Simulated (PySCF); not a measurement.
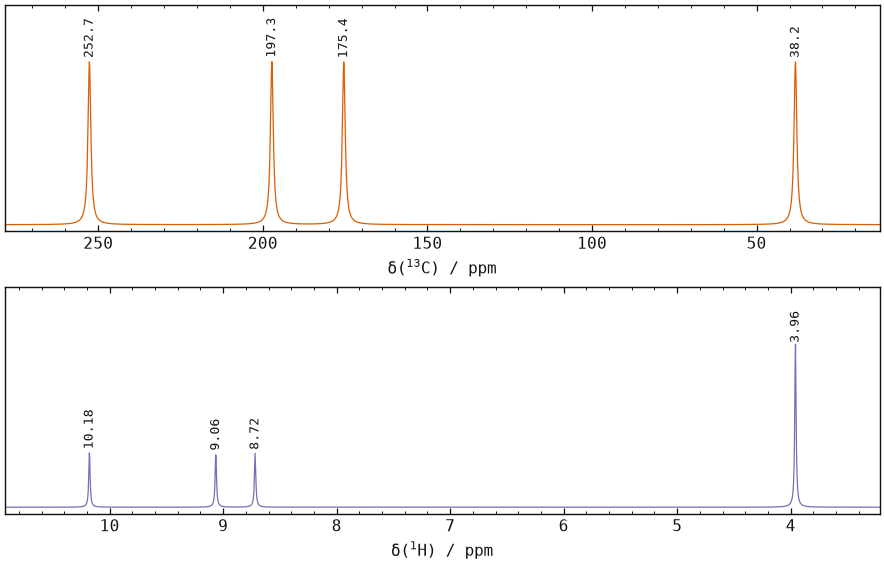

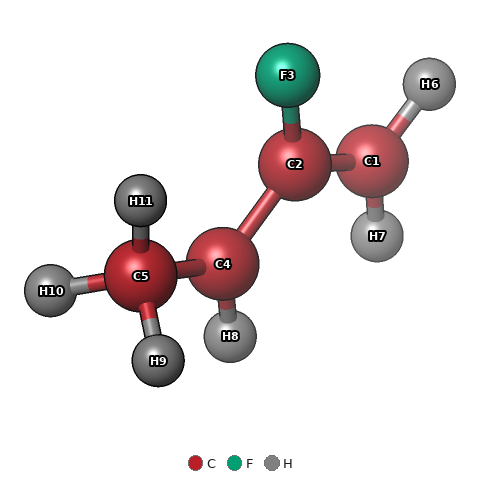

Spectrum and numbered structure of C₄H₆F⁺, SMILES C=C(F)[CH+]C. GIAO shifts, PBE0/pcSseg-1 (IEF-PCM methanol) in PySCF, at a PBE0-D3(BJ)/def2-SVP geometry (no frequency check), against TMS for ¹³C and TMS for ¹H computed at the same level. fully decoupled, line heights follow the number of nuclei, widths are arbitrary (no quadrupolar broadening); values of one conformer, averaged over methyl-type rotors and exact or near symmetry; other conformers aren't averaged in.

Question: Assign the ¹³C signals to the numbered atoms.

Answer:
```
δ (ppm)  nuclei  atoms
  252.7       1     C4
  197.3       1     C1
  175.4       1     C2
   38.2       1     C5
```

Question: Assign the ¹H signals to the numbered atoms.

Answer:
| δ (ppm) | nuclei | atoms |
| --- | --- | --- |
| 10.18 | 1 | H8 |
| 9.06 | 1 | H6 |
| 8.72 | 1 | H7 |
| 3.96 | 3 | H9, H10, H11 |

The PBE0/pcSseg-1 NMR shielding run behind this (11 atoms in its input) took 13 s of wall time on one thread of Arm Neoverse N1, with a peak memory of 0.57 GiB. The host was shared with other jobs.
